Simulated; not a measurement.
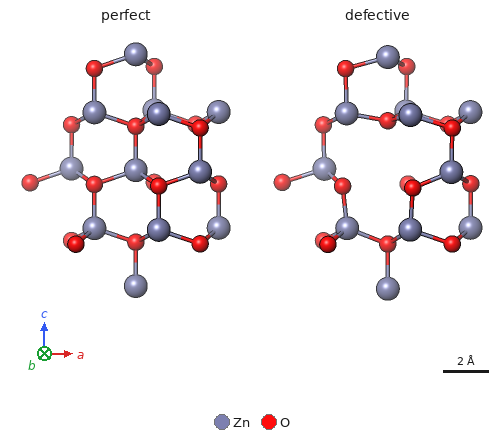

Left: perfect ZnO. Right: the same region with one point defect, after relaxing the atoms in a supercell of 96 sites. A ball-and-stick model of the atoms within 5.4 Å of one point, in a slice 3.4 Å thick across the line of sight, seen from a free direction.

Theory: DFT, PBEsol, PAW, plane waves. Settings: plane-wave cutoff 420 eV; k-point mesh 1 × 1 × 1; collinear spin. Fermi-Dirac smearing of 0.01 eV. The axes drawn are those of the host's conventional cell.

### What kind of defect was made?

A zinc atom is taken out (a vacancy).

The charge state of the cell is 0.

### What does the relaxation do around it?

Around the empty Zn site the host had 4 O at 1.97 Å; after relaxation the nearest atoms are 4 O at 2.16 to 2.22 Å. Of the host's atoms, an oxygen atom moves furthest from its site, by 0.25 Å. The cell's net moment is 1.98 μB.

Run time: the PBEsol relaxation behind this (95 atoms in its input) took 6.7 s on one NVIDIA GB200 GPU, with 8 threads of Arm Neoverse V2. The machine was shared with other jobs. The program was a development build.
